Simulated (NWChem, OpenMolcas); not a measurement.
How basis sets differ on CH6FNSi (SMILES NC(F)[SiH3])

CH6FNSi: 10 atoms, total charge 0, spin state singlet. As SMILES, `NC(F)[SiH3]`. Geometry: relaxed at PBE0-D4/def2-TZVP. This is one conformer, not always the lowest.

Each level gives the HOMO–LUMO gap (eV). The values are calculated.

```json
{"level": "HF/ANO-RCC-MB (DKH2)", "kind": "Hartree–Fock", "program": "OpenMolcas", "value (eV)": "19.06"}
{"level": "HF/ANO-XS-MB (DKH2)", "kind": "Hartree–Fock", "program": "OpenMolcas", "value (eV)": "18.52"}
{"level": "HF/STO-3G", "kind": "Hartree–Fock", "program": "NWChem", "value (eV)": "21.92", "CPU time": "2.8 s"}
{"level": "HF/3-21G", "kind": "Hartree–Fock", "program": "OpenMolcas", "value (eV)": "15.83"}
{"level": "HF/cc-pVDZ", "kind": "Hartree–Fock", "program": "OpenMolcas", "value (eV)": "15.79"}
```

The values span 15.79 to 21.92 eV. A Hartree–Fock LUMO above zero doesn't converge with the basis: it sinks as sets grow more diffuse. Orbital gaps aren't excitation energies. Times are those of the runs, whatever else they computed, on shared processors: orders of magnitude only.

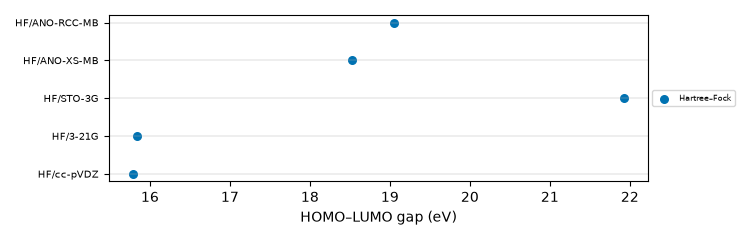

The values of the table, level by level.

Hardware for the timed runs behind this: one thread of various AMD EPYC and Intel Xeon processors. The hosts were shared with other jobs.
